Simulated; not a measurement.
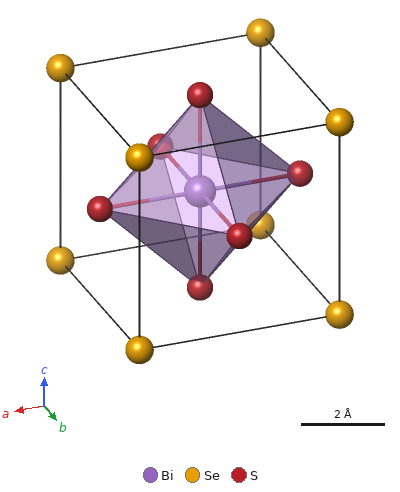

The input geometry (polyhedral view of the cell of the calculation, seen at an oblique angle; polyhedra are completed across the faces of the cell).

**BiSeS3: geometry relaxation**

The run: geometry relaxation of BiSeS3 (Pm-3m, 5 atoms in the cell). Method and program: DFT, PBE, plane waves, PAW.

The structure was made by a generator, so it may or may not be a known phase.

Input file
```yaml
crystal:
  lattice:
    - [5.1893801049, 0.0, 0.0]
    - [0.0, 5.1893801049, 0.0]
    - [0.0, 0.0, 5.1893801049]
  atoms:
    - { symbol: Bi, position: [0.5, 0.5, 0.5] }
    - { symbol: Se, position: [0.0, 0.0, 0.0] }
    - { symbol: S, position: [0.5, 0.5, 0.0] }
    - { symbol: S, position: [0.0, 0.5, 0.5] }
    - { symbol: S, position: [0.5, 0.0, 0.5] }
basis:
  ecutwfc: 420
kpoints:
  mp_grid: { grid: [8, 8, 8] }
hamiltonian:
  xc: pbe
scf:
  occupations: { method: fixed }
  max_iter: 60
output:
  forces: true
  eigenvalues: true
  stress: true
relax:
  adjacent_minimum: "off"
  f_tol: 0.01
  max_steps: 80
  cell: { stress_tol: 0.05 }
```

Hardware: 1 thread of Arm Neoverse N1, 90 GiB of memory available, shared host.

Command:
```bash
dft run input.yaml --threads 1 --pin off --max-ram 2048MiB --backend cpu --events-out ev --progress --plain --runs-dir out
```

Log
```
Error: inconsistent input (scf.occupations.method, magnetization): a σ = 0 step fill (method: fixed, or a smearing width below the step floor) cannot realise an odd electron count (49) without a locked total moment — the per-k integer fill puts the same N_el/2 bands in each spin channel; set magnetization.spin_polarized: true with magnetization.spin_locking.lock_magnetization: hard and an odd magnetization.initial_magnetization (the unpaired electron then fills one channel), or use a smearing method with a finite width, such as fermi_dirac
```

Outcome

| quantity | value |
| --- | --- |
| outcome | refused by the program |
| space group (tolerance 0.01 Å) | Pm-3m (221) |

A setting was made wrong on purpose: fixed occupations whatever the gap (`scf.occupations`). Fixed occupations are valid only where a gap stays open. The program refused the input: “inconsistent input (scf.occupations.method, magnetization): a σ = 0 step fill (method: fixed, or a smearing width below the step floor) cannot realise an odd electron count (49) without a locked total moment — the per-k integer fill puts the same N_el/2 bands in each spin channel …”

Time and hardware: the run behind this (5 atoms in its input) lasted 0.1 s of wall time on one thread of Arm Neoverse N1. The machine was shared, and the program was a development build.
